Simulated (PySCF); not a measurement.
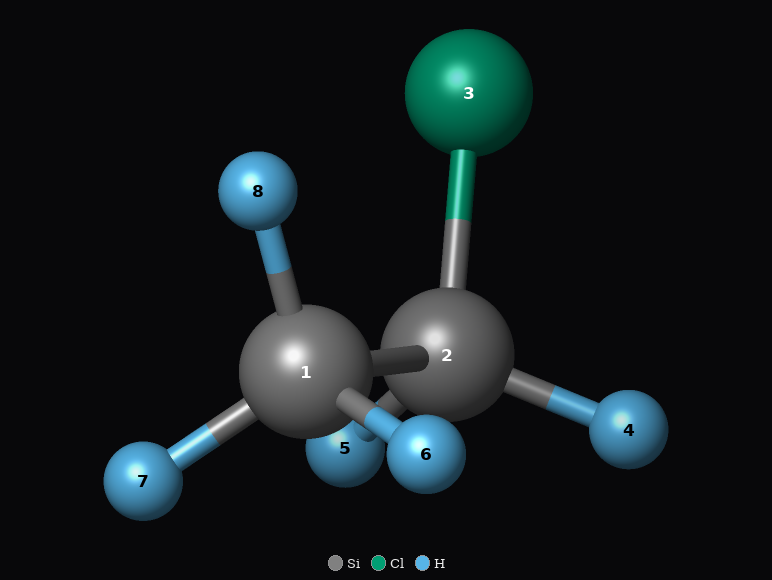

Atoms carry their numbers in the input. The computed structure is the end point of a PBE0-D4/def2-TZVP optimisation. No frequency run is at hand to confirm it as a minimum.

Q: How are the neighbours of atom 2 arranged?

A: Si2 has 4 neighbours (Si1 at 2.35, Cl3 at 2.06, H4 at 1.48, H5 at 1.48 Å); the arrangement is tetrahedral.

Q: Describe the coordination of atom 1.

A: Si1 has 4 neighbours (Si2 at 2.35, H6 at 1.49, H7 at 1.49, H8 at 1.49 Å); the arrangement is tetrahedral.

Time and hardware: the PBE0-D4/def2-TZVP run behind this (8 atoms in its input) took 2.9 min on 4 threads of Arm Neoverse N1. The host was shared with other jobs, which can slow a run.
